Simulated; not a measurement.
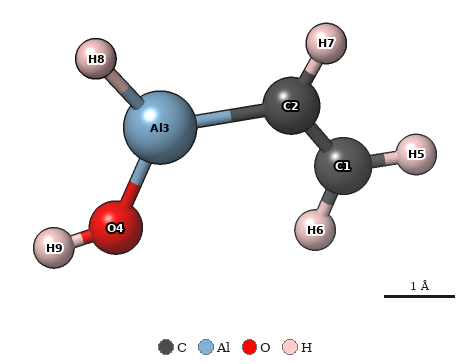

*The starting structure (ball-and-stick view, seen at an oblique angle; atoms are numbered from 1 in the order of the input). Sticks mark near contacts.*

**C$_{2}$H$_{5}$AlO: molecular dynamics (part 1 of 2)**

System: C$_{2}$H$_{5}$AlO, SMILES C=[CH][AlH][OH].
Method: RHF/def2-mTZVP.

It belongs to a series of runs on one base structure; here: dynamics from the start. Figures and captions count atoms from 1; the log counts them from 0 in places.

**The input**
```yaml
crystal:
  periodic: [false, false, false]
  atoms:
    - { symbol: C, position_ang: [0.321984, 1.295688, -0.977568] }
    - { symbol: C, position_ang: [0.61348, 0.006877, -0.855121] }
    - { symbol: Al, position_ang: [-0.09756, -1.081491, 0.588078] }
    - { symbol: O, position_ang: [-1.095518, -0.278737, 1.68933] }
    - { symbol: H, position_ang: [0.710466, 1.90565, -1.777297] }
    - { symbol: H, position_ang: [-0.32178, 1.805001, -0.281178] }
    - { symbol: H, position_ang: [1.269529, -0.409267, -1.606648] }
    - { symbol: H, position_ang: [0.203391, -2.620031, 0.76809] }
    - { symbol: H, position_ang: [-1.515494, -0.67009, 2.435214] }
basis:
  gaussian: { orbitals: def2-mTZVP }
hamiltonian:
  xc: hf
md:
  timestep: 0.25
  n_steps: 150
  ensemble: nve
  temperature: 500.0
  initial_velocities: maxwell_boltzmann
  seed: 242176
```

Launch command:
```bash
dft run input.yaml --threads 1 --pin off --max-ram 2048MiB --backend cpu --events-out ev --progress --plain --runs-dir out
```

**Output**
```
Engine: dft, aarch64-unknown-linux-gnu
Functional definition: HF
  exchange = exact_x
  correlation = 0
999 factors; integrals over basis functions are off by at most 5.4e-4 eV
mean field evaluation 1: about -10757.6210 eV, gradient 4.7e1 eV
mean field evaluation 2: about -10757.8428 eV, gradient 4.7e1 eV
mean field evaluation 4: about -10762.3241 eV, gradient 3.8e0 eV
mean field evaluation 8: about -10762.3785 eV, gradient 1.7e-1 eV
mean field -10762.37869466 eV, -395.5101220265 hartree, gradient 2.6e-5 eV, S^2 0.000000; 0 other end points of the search recorded, 0 dependent functions left out
the calculation of the forces begins
reference -10762.37869466 eV, -395.5101220265 hartree; 19, 19 occupied and 80, 80 virtual orbitals, 999 factors
md step     0: t =     0.00 fs  T =   500.0 K  F+E_penalty+E_count = -10762.37869466 eV  E_kin = 0.452410 eV  conserved = -10761.92628466 eV  (39 SCF iters)
these checks for a lower state are left out or cut short: starts, cluster_reference, orbital_swaps, neighbouring_geometries, increment
999 factors; integrals over basis functions are off by at most 5.5e-4 eV
mean field evaluation 16: about -10762.1245 eV, gradient 3.4e-3 eV
mean field -10762.37736290 eV, -395.5100730853 hartree, gradient 1.3e-5 eV, S^2 0.000000; 0 other end points of the search recorded, 0 dependent functions left out
the calculation of the forces begins
reference -10762.37736290 eV, -395.5100730853 hartree; 19, 19 occupied and 80, 80 virtual orbitals, 999 factors
md step     1: t =     0.25 fs  T =   498.5 K  F+E_penalty+E_count = -10762.37736290 eV  E_kin = 0.451078 eV  conserved = -10761.92628450 eV  (40 SCF iters)
[... from here on the SCF iterations and repeated set-up lines of each step are left out, up to the last step ...]
md step     2: t =     0.50 fs  T =   494.2 K  F+E_penalty+E_count = -10762.37345497 eV  E_kin = 0.447176 eV  conserved = -10761.92627889 eV  (39 SCF iters)
md step     3: t =     0.75 fs  T =   487.2 K  F+E_penalty+E_count = -10762.36707375 eV  E_kin = 0.440806 eV  conserved = -10761.92626757 eV  (39 SCF iters)
md step     4: t =     1.00 fs  T =   477.6 K  F+E_penalty+E_count = -10762.35841132 eV  E_kin = 0.432160 eV  conserved = -10761.92625109 eV  (40 SCF iters)
md step     5: t =     1.25 fs  T =   465.9 K  F+E_penalty+E_count = -10762.34774268 eV  E_kin = 0.421513 eV  conserved = -10761.92622989 eV  (39 SCF iters)
md step     6: t =     1.50 fs  T =   452.3 K  F+E_penalty+E_count = -10762.33541666 eV  E_kin = 0.409212 eV  conserved = -10761.92620485 eV  (39 SCF iters)
md step     7: t =     1.75 fs  T =   437.3 K  F+E_penalty+E_count = -10762.32184180 eV  E_kin = 0.395665 eV  conserved = -10761.92617706 eV  (39 SCF iters)
md step     8: t =     2.00 fs  T =   421.4 K  F+E_penalty+E_count = -10762.30746867 eV  E_kin = 0.381321 eV  conserved = -10761.92614782 eV  (39 SCF iters)
md step     9: t =     2.25 fs  T =   405.2 K  F+E_penalty+E_count = -10762.29276896 eV  E_kin = 0.366650 eV  conserved = -10761.92611860 eV  (39 SCF iters)
md step    10: t =     2.50 fs  T =   389.2 K  F+E_penalty+E_count = -10762.27821226 eV  E_kin = 0.352121 eV  conserved = -10761.92609094 eV  (39 SCF iters)
md step    11: t =     2.75 fs  T =   373.7 K  F+E_penalty+E_count = -10762.26424179 eV  E_kin = 0.338175 eV  conserved = -10761.92606636 eV  (39 SCF iters)
md step    12: t =     3.00 fs  T =   359.4 K  F+E_penalty+E_count = -10762.25125054 eV  E_kin = 0.325204 eV  conserved = -10761.92604622 eV  (39 SCF iters)
md step    13: t =     3.25 fs  T =   346.5 K  F+E_penalty+E_count = -10762.23955962 eV  E_kin = 0.313528 eV  conserved = -10761.92603171 eV  (39 SCF iters)
md step    14: t =     3.50 fs  T =   335.3 K  F+E_penalty+E_count = -10762.22940039 eV  E_kin = 0.303377 eV  conserved = -10761.92602361 eV  (39 SCF iters)
md step    15: t =     3.75 fs  T =   325.9 K  F+E_penalty+E_count = -10762.22090224 eV  E_kin = 0.294880 eV  conserved = -10761.92602228 eV  (39 SCF iters)
md step    16: t =     4.00 fs  T =   318.4 K  F+E_penalty+E_count = -10762.21408712 eV  E_kin = 0.288060 eV  conserved = -10761.92602759 eV  (39 SCF iters)
md step    17: t =     4.25 fs  T =   312.6 K  F+E_penalty+E_count = -10762.20887155 eV  E_kin = 0.282833 eV  conserved = -10761.92603892 eV  (39 SCF iters)
md step    18: t =     4.50 fs  T =   308.4 K  F+E_penalty+E_count = -10762.20507626 eV  E_kin = 0.279021 eV  conserved = -10761.92605523 eV  (39 SCF iters)
md step    19: t =     4.75 fs  T =   305.4 K  F+E_penalty+E_count = -10762.20244263 eV  E_kin = 0.276368 eV  conserved = -10761.92607510 eV  (65 SCF iters)
md step    20: t =     5.00 fs  T =   303.4 K  F+E_penalty+E_count = -10762.20065461 eV  E_kin = 0.274558 eV  conserved = -10761.92609691 eV  (39 SCF iters)
md step    21: t =     5.25 fs  T =   302.0 K  F+E_penalty+E_count = -10762.19936426 eV  E_kin = 0.273245 eV  conserved = -10761.92611894 eV  (39 SCF iters)
md step    22: t =     5.50 fs  T =   300.7 K  F+E_penalty+E_count = -10762.19821854 eV  E_kin = 0.272079 eV  conserved = -10761.92613954 eV  (39 SCF iters)
md step    23: t =     5.75 fs  T =   299.2 K  F+E_penalty+E_count = -10762.19688514 eV  E_kin = 0.270728 eV  conserved = -10761.92615727 eV  (39 SCF iters)
md step    24: t =     6.00 fs  T =   297.2 K  F+E_penalty+E_count = -10762.19507495 eV  E_kin = 0.268904 eV  conserved = -10761.92617103 eV  (39 SCF iters)
md step    25: t =     6.25 fs  T =   294.4 K  F+E_penalty+E_count = -10762.19255957 eV  E_kin = 0.266379 eV  conserved = -10761.92618014 eV  (39 SCF iters)
md step    26: t =     6.50 fs  T =   290.7 K  F+E_penalty+E_count = -10762.18918238 eV  E_kin = 0.262998 eV  conserved = -10761.92618434 eV  (39 SCF iters)
md step    27: t =     6.75 fs  T =   285.9 K  F+E_penalty+E_count = -10762.18486259 eV  E_kin = 0.258679 eV  conserved = -10761.92618377 eV  (39 SCF iters)
md step    28: t =     7.00 fs  T =   280.1 K  F+E_penalty+E_count = -10762.17959286 eV  E_kin = 0.253414 eV  conserved = -10761.92617917 eV  (39 SCF iters)
md step    29: t =     7.25 fs  T =   273.3 K  F+E_penalty+E_count = -10762.17342996 eV  E_kin = 0.247259 eV  conserved = -10761.92617128 eV  (39 SCF iters)
md step    30: t =     7.50 fs  T =   265.6 K  F+E_penalty+E_count = -10762.16648192 eV  E_kin = 0.240321 eV  conserved = -10761.92616121 eV  (39 SCF iters)
md step    31: t =     7.75 fs  T =   257.2 K  F+E_penalty+E_count = -10762.15889162 eV  E_kin = 0.232741 eV  conserved = -10761.92615012 eV  (39 SCF iters)
md step    32: t =     8.00 fs  T =   248.3 K  F+E_penalty+E_count = -10762.15081974 eV  E_kin = 0.224681 eV  conserved = -10761.92613896 eV  (40 SCF iters)
md step    33: t =     8.25 fs  T =   239.1 K  F+E_penalty+E_count = -10762.14242925 eV  E_kin = 0.216301 eV  conserved = -10761.92612859 eV  (39 SCF iters)
md step    34: t =     8.50 fs  T =   229.6 K  F+E_penalty+E_count = -10762.13387244 eV  E_kin = 0.207753 eV  conserved = -10761.92611957 eV  (39 SCF iters)
md step    35: t =     8.75 fs  T =   220.1 K  F+E_penalty+E_count = -10762.12528233 eV  E_kin = 0.199170 eV  conserved = -10761.92611216 eV  (39 SCF iters)
md step    36: t =     9.00 fs  T =   210.7 K  F+E_penalty+E_count = -10762.11676856 eV  E_kin = 0.190662 eV  conserved = -10761.92610630 eV  (40 SCF iters)
md step    37: t =     9.25 fs  T =   201.5 K  F+E_penalty+E_count = -10762.10841807 eV  E_kin = 0.182316 eV  conserved = -10761.92610167 eV  (39 SCF iters)
md step    38: t =     9.50 fs  T =   192.5 K  F+E_penalty+E_count = -10762.10029963 eV  E_kin = 0.174202 eV  conserved = -10761.92609788 eV  (39 SCF iters)
md step    39: t =     9.75 fs  T =   183.9 K  F+E_penalty+E_count = -10762.09247079 eV  E_kin = 0.166376 eV  conserved = -10761.92609436 eV  (39 SCF iters)
md step    40: t =    10.00 fs  T =   175.6 K  F+E_penalty+E_count = -10762.08498653 eV  E_kin = 0.158896 eV  conserved = -10761.92609056 eV  (39 SCF iters)
md step    41: t =    10.25 fs  T =   167.8 K  F+E_penalty+E_count = -10762.07790732 eV  E_kin = 0.151821 eV  conserved = -10761.92608604 eV  (39 SCF iters)
md step    42: t =    10.50 fs  T =   160.5 K  F+E_penalty+E_count = -10762.07130590 eV  E_kin = 0.145225 eV  conserved = -10761.92608056 eV  (39 SCF iters)
md step    43: t =    10.75 fs  T =   153.8 K  F+E_penalty+E_count = -10762.06527114 eV  E_kin = 0.139197 eV  conserved = -10761.92607403 eV  (40 SCF iters)
md step    44: t =    11.00 fs  T =   147.9 K  F+E_penalty+E_count = -10762.05990904 eV  E_kin = 0.133842 eV  conserved = -10761.92606661 eV  (39 SCF iters)
md step    45: t =    11.25 fs  T =   142.9 K  F+E_penalty+E_count = -10762.05534008 eV  E_kin = 0.129281 eV  conserved = -10761.92605865 eV  (39 SCF iters)
md step    46: t =    11.50 fs  T =   138.9 K  F+E_penalty+E_count = -10762.05169362 eV  E_kin = 0.125643 eV  conserved = -10761.92605064 eV  (40 SCF iters)
md step    47: t =    11.75 fs  T =   136.0 K  F+E_penalty+E_count = -10762.04909963 eV  E_kin = 0.123056 eV  conserved = -10761.92604322 eV  (39 SCF iters)
md step    48: t =    12.00 fs  T =   134.4 K  F+E_penalty+E_count = -10762.04767873 eV  E_kin = 0.121642 eV  conserved = -10761.92603704 eV  (40 SCF iters)
md step    49: t =    12.25 fs  T =   134.3 K  F+E_penalty+E_count = -10762.04753141 eV  E_kin = 0.121499 eV  conserved = -10761.92603277 eV  (39 SCF iters)
md step    50: t =    12.50 fs  T =   135.6 K  F+E_penalty+E_count = -10762.04872750 eV  E_kin = 0.122697 eV  conserved = -10761.92603100 eV  (39 SCF iters)
md step    51: t =    12.75 fs  T =   138.4 K  F+E_penalty+E_count = -10762.05129662 eV  E_kin = 0.125264 eV  conserved = -10761.92603219 eV  (39 SCF iters)
md step    52: t =    13.00 fs  T =   142.8 K  F+E_penalty+E_count = -10762.05522064 eV  E_kin = 0.129184 eV  conserved = -10761.92603670 eV  (40 SCF iters)
md step    53: t =    13.25 fs  T =   148.5 K  F+E_penalty+E_count = -10762.06042859 eV  E_kin = 0.134384 eV  conserved = -10761.92604461 eV  (66 SCF iters)
md step    54: t =    13.50 fs  T =   155.5 K  F+E_penalty+E_count = -10762.06679457 eV  E_kin = 0.140739 eV  conserved = -10761.92605590 eV  (40 SCF iters)
md step    55: t =    13.75 fs  T =   163.6 K  F+E_penalty+E_count = -10762.07413881 eV  E_kin = 0.148068 eV  conserved = -10761.92607032 eV  (39 SCF iters)
md step    56: t =    14.00 fs  T =   172.6 K  F+E_penalty+E_count = -10762.08223206 eV  E_kin = 0.156145 eV  conserved = -10761.92608749 eV  (39 SCF iters)
md step    57: t =    14.25 fs  T =   182.0 K  F+E_penalty+E_count = -10762.09080257 eV  E_kin = 0.164696 eV  conserved = -10761.92610664 eV  (39 SCF iters)
md step    58: t =    14.50 fs  T =   191.7 K  F+E_penalty+E_count = -10762.09954661 eV  E_kin = 0.173420 eV  conserved = -10761.92612710 eV  (39 SCF iters)
md step    59: t =    14.75 fs  T =   201.1 K  F+E_penalty+E_count = -10762.10814055 eV  E_kin = 0.181992 eV  conserved = -10761.92614808 eV  (39 SCF iters)
md step    60: t =    15.00 fs  T =   210.1 K  F+E_penalty+E_count = -10762.11625446 eV  E_kin = 0.190086 eV  conserved = -10761.92616858 eV  (39 SCF iters)
md step    61: t =    15.25 fs  T =   218.1 K  F+E_penalty+E_count = -10762.12356721 eV  E_kin = 0.197380 eV  conserved = -10761.92618769 eV  (39 SCF iters)
md step    62: t =    15.50 fs  T =   225.0 K  F+E_penalty+E_count = -10762.12978130 eV  E_kin = 0.203577 eV  conserved = -10761.92620457 eV  (39 SCF iters)
md step    63: t =    15.75 fs  T =   230.3 K  F+E_penalty+E_count = -10762.13463695 eV  E_kin = 0.208419 eV  conserved = -10761.92621838 eV  (39 SCF iters)
md step    64: t =    16.00 fs  T =   234.0 K  F+E_penalty+E_count = -10762.13792513 eV  E_kin = 0.211697 eV  conserved = -10761.92622843 eV  (39 SCF iters)
md step    65: t =    16.25 fs  T =   235.7 K  F+E_penalty+E_count = -10762.13949827 eV  E_kin = 0.213264 eV  conserved = -10761.92623418 eV  (39 SCF iters)
md step    66: t =    16.50 fs  T =   235.5 K  F+E_penalty+E_count = -10762.13927843 eV  E_kin = 0.213043 eV  conserved = -10761.92623538 eV  (39 SCF iters)
md step    67: t =    16.75 fs  T =   233.2 K  F+E_penalty+E_count = -10762.13726210 eV  E_kin = 0.211030 eV  conserved = -10761.92623184 eV  (39 SCF iters)
md step    68: t =    17.00 fs  T =   229.1 K  F+E_penalty+E_count = -10762.13352175 eV  E_kin = 0.207298 eV  conserved = -10761.92622365 eV  (39 SCF iters)
md step    69: t =    17.25 fs  T =   223.2 K  F+E_penalty+E_count = -10762.12820374 eV  E_kin = 0.201993 eV  conserved = -10761.92621116 eV  (39 SCF iters)
md step    70: t =    17.50 fs  T =   215.9 K  F+E_penalty+E_count = -10762.12152249 eV  E_kin = 0.195328 eV  conserved = -10761.92619485 eV  (39 SCF iters)
md step    71: t =    17.75 fs  T =   207.3 K  F+E_penalty+E_count = -10762.11375173 eV  E_kin = 0.187576 eV  conserved = -10761.92617552 eV  (39 SCF iters)
md step    72: t =    18.00 fs  T =   197.9 K  F+E_penalty+E_count = -10762.10521236 eV  E_kin = 0.179058 eV  conserved = -10761.92615401 eV  (39 SCF iters)
md step    73: t =    18.25 fs  T =   188.0 K  F+E_penalty+E_count = -10762.09625838 eV  E_kin = 0.170127 eV  conserved = -10761.92613130 eV  (40 SCF iters)
md step    74: t =    18.50 fs  T =   178.1 K  F+E_penalty+E_count = -10762.08726092 eV  E_kin = 0.161152 eV  conserved = -10761.92610845 eV  (39 SCF iters)
md step    75: t =    18.75 fs  T =   168.5 K  F+E_penalty+E_count = -10762.07859149 eV  E_kin = 0.152505 eV  conserved = -10761.92608652 eV  (40 SCF iters)
md step    76: t =    19.00 fs  T =   159.7 K  F+E_penalty+E_count = -10762.07060491 eV  E_kin = 0.144538 eV  conserved = -10761.92606658 eV  (40 SCF iters)
md step    77: t =    19.25 fs  T =   152.0 K  F+E_penalty+E_count = -10762.06362295 eV  E_kin = 0.137573 eV  conserved = -10761.92604951 eV  (39 SCF iters)
md step    78: t =    19.50 fs  T =   145.8 K  F+E_penalty+E_count = -10762.05791980 eV  E_kin = 0.131884 eV  conserved = -10761.92603627 eV  (39 SCF iters)
md step    79: t =    19.75 fs  T =   141.1 K  F+E_penalty+E_count = -10762.05370900 eV  E_kin = 0.127682 eV  conserved = -10761.92602724 eV  (39 SCF iters)
md step    80: t =    20.00 fs  T =   138.3 K  F+E_penalty+E_count = -10762.05113484 eV  E_kin = 0.125112 eV  conserved = -10761.92602291 eV  (39 SCF iters)
md step    81: t =    20.25 fs  T =   137.3 K  F+E_penalty+E_count = -10762.05026634 eV  E_kin = 0.124243 eV  conserved = -10761.92602338 eV  (39 SCF iters)
md step    82: t =    20.50 fs  T =   138.2 K  F+E_penalty+E_count = -10762.05109606 eV  E_kin = 0.125068 eV  conserved = -10761.92602846 eV  (39 SCF iters)
md step    83: t =    20.75 fs  T =   140.9 K  F+E_penalty+E_count = -10762.05354323 eV  E_kin = 0.127506 eV  conserved = -10761.92603769 eV  (39 SCF iters)
md step    84: t =    21.00 fs  T =   145.2 K  F+E_penalty+E_count = -10762.05746118 eV  E_kin = 0.131411 eV  conserved = -10761.92605037 eV  (39 SCF iters)
md step    85: t =    21.25 fs  T =   151.0 K  F+E_penalty+E_count = -10762.06264842 eV  E_kin = 0.136583 eV  conserved = -10761.92606558 eV  (39 SCF iters)
md step    86: t =    21.50 fs  T =   157.8 K  F+E_penalty+E_count = -10762.06886260 eV  E_kin = 0.142780 eV  conserved = -10761.92608234 eV  (40 SCF iters)
md step    87: t =    21.75 fs  T =   165.5 K  F+E_penalty+E_count = -10762.07583597 eV  E_kin = 0.149736 eV  conserved = -10761.92609962 eV  (66 SCF iters)
md step    88: t =    22.00 fs  T =   173.7 K  F+E_penalty+E_count = -10762.08329128 eV  E_kin = 0.157175 eV  conserved = -10761.92611646 eV  (40 SCF iters)
md step    89: t =    22.25 fs  T =   182.2 K  F+E_penalty+E_count = -10762.09095658 eV  E_kin = 0.164824 eV  conserved = -10761.92613208 eV  (40 SCF iters)
md step    90: t =    22.50 fs  T =   190.6 K  F+E_penalty+E_count = -10762.09857792 eV  E_kin = 0.172432 eV  conserved = -10761.92614581 eV  (39 SCF iters)
md step    91: t =    22.75 fs  T =   198.7 K  F+E_penalty+E_count = -10762.10592926 eV  E_kin = 0.179772 eV  conserved = -10761.92615725 eV  (39 SCF iters)
md step    92: t =    23.00 fs  T =   206.3 K  F+E_penalty+E_count = -10762.11281879 eV  E_kin = 0.186653 eV  conserved = -10761.92616624 eV  (39 SCF iters)
md step    93: t =    23.25 fs  T =   213.2 K  F+E_penalty+E_count = -10762.11909201 eV  E_kin = 0.192919 eV  conserved = -10761.92617278 eV  (39 SCF iters)
md step    94: t =    23.50 fs  T =   219.3 K  F+E_penalty+E_count = -10762.12463171 eV  E_kin = 0.198455 eV  conserved = -10761.92617710 eV  (40 SCF iters)
md step    95: t =    23.75 fs  T =   224.5 K  F+E_penalty+E_count = -10762.12935536 eV  E_kin = 0.203176 eV  conserved = -10761.92617939 eV  (40 SCF iters)
md step    96: t =    24.00 fs  T =   228.8 K  F+E_penalty+E_count = -10762.13321149 eV  E_kin = 0.207031 eV  conserved = -10761.92618010 eV  (39 SCF iters)
md step    97: t =    24.25 fs  T =   232.1 K  F+E_penalty+E_count = -10762.13617479 eV  E_kin = 0.209995 eV  conserved = -10761.92617947 eV  (39 SCF iters)
md step    98: t =    24.50 fs  T =   234.4 K  F+E_penalty+E_count = -10762.13824208 eV  E_kin = 0.212064 eV  conserved = -10761.92617769 eV  (39 SCF iters)
md step    99: t =    24.75 fs  T =   235.7 K  F+E_penalty+E_count = -10762.13942941 eV  E_kin = 0.213254 eV  conserved = -10761.92617497 eV  (39 SCF iters)
md step   100: t =    25.00 fs  T =   236.1 K  F+E_penalty+E_count = -10762.13977000 eV  E_kin = 0.213599 eV  conserved = -10761.92617099 eV  (40 SCF iters)
md step   101: t =    25.25 fs  T =   235.6 K  F+E_penalty+E_count = -10762.13931567 eV  E_kin = 0.213149 eV  conserved = -10761.92616621 eV  (39 SCF iters)
md step   102: t =    25.50 fs  T =   234.3 K  F+E_penalty+E_count = -10762.13813670 eV  E_kin = 0.211977 eV  conserved = -10761.92616004 eV  (39 SCF iters)
md step   103: t =    25.75 fs  T =   232.3 K  F+E_penalty+E_count = -10762.13632578 eV  E_kin = 0.210173 eV  conserved = -10761.92615241 eV  (39 SCF iters)
md step   104: t =    26.00 fs  T =   229.7 K  F+E_penalty+E_count = -10762.13399995 eV  E_kin = 0.207857 eV  conserved = -10761.92614326 eV  (39 SCF iters)
md step   105: t =    26.25 fs  T =   226.8 K  F+E_penalty+E_count = -10762.13130222 eV  E_kin = 0.205170 eV  conserved = -10761.92613256 eV  (39 SCF iters)
md step   106: t =    26.50 fs  T =   223.6 K  F+E_penalty+E_count = -10762.12840127 eV  E_kin = 0.202281 eV  conserved = -10761.92612047 eV  (39 SCF iters)
md step   107: t =    26.75 fs  T =   220.4 K  F+E_penalty+E_count = -10762.12548858 eV  E_kin = 0.199381 eV  conserved = -10761.92610738 eV  (39 SCF iters)
md step   108: t =    27.00 fs  T =   217.4 K  F+E_penalty+E_count = -10762.12277233 eV  E_kin = 0.196678 eV  conserved = -10761.92609385 eV  (39 SCF iters)
md step   109: t =    27.25 fs  T =   214.8 K  F+E_penalty+E_count = -10762.12046829 eV  E_kin = 0.194388 eV  conserved = -10761.92608057 eV  (39 SCF iters)
md step   110: t =    27.50 fs  T =   213.0 K  F+E_penalty+E_count = -10762.11878831 eV  E_kin = 0.192720 eV  conserved = -10761.92606837 eV  (39 SCF iters)
md step   111: t =    27.75 fs  T =   212.1 K  F+E_penalty+E_count = -10762.11792705 eV  E_kin = 0.191869 eV  conserved = -10761.92605811 eV  (39 SCF iters)
md step   112: t =    28.00 fs  T =   212.2 K  F+E_penalty+E_count = -10762.11804843 eV  E_kin = 0.191998 eV  conserved = -10761.92605055 eV  (39 SCF iters)
md step   113: t =    28.25 fs  T =   213.6 K  F+E_penalty+E_count = -10762.11927335 eV  E_kin = 0.193227 eV  conserved = -10761.92604632 eV  (39 SCF iters)
md step   114: t =    28.50 fs  T =   216.2 K  F+E_penalty+E_count = -10762.12166989 eV  E_kin = 0.195624 eV  conserved = -10761.92604580 eV  (39 SCF iters)
md step   115: t =    28.75 fs  T =   220.2 K  F+E_penalty+E_count = -10762.12524733 eV  E_kin = 0.199198 eV  conserved = -10761.92604901 eV  (39 SCF iters)
```

Run time: the run behind this (9 atoms in its input) took 4.4 min (wall time) on one thread of Arm Neoverse V1. The host was shared, so the time is rough. The program was a development build.
